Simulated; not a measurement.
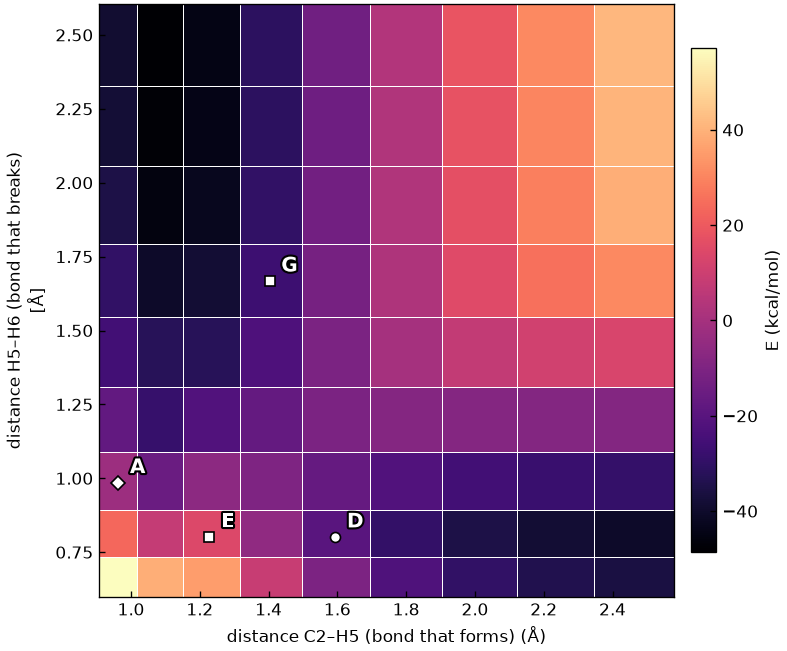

The reacting system CH5AlF2 (fragments CH₃AlF₂ + H₂ where the first distance is long, AlF₂H + CH₄ where the second is long). Coordinates scanned: (1) distance C2–H5 (bond that forms); (2) distance H5–H6 (bond that breaks). Relaxed at each point: all other coordinates. The scan uses a 9 × 9 grid. Points are written as (first, second). Energies are in kcal/mol, from a guessed transition structure relaxed with its forming and breaking bonds held. Energies and slopes of some neighbouring points disagree (a jump in structure or state, or too coarse a mesh). The reference is spin-restricted, so regions where a bond is pulled apart into radicals lie too high. All numbers below come from RKS r2SCAN-D4/def2-SVP.

In the figure: one coloured cell a grid point, lettered points.

Is D the lowest point of the computed grid?

Answer. No. D lies 29 kcal/mol above the lowest grid point, which is at (1.074 Å, 2.466 Å).

Rank the lettered points by energy, lowest first.

Answer. G (−27 kcal/mol), D (−20 kcal/mol), A (−2.2 kcal/mol), E (14 kcal/mol).

The run behind this (9 atoms in its input) took 33 min (wall time) on one thread of Arm Neoverse V1. Launch command: `dft run input.yaml --threads 1 --pin off --max-ram 2560MiB --backend cpu --events-out ev --progress --plain --runs-dir out`. The host was shared, so the time is rough. The program was a development build.
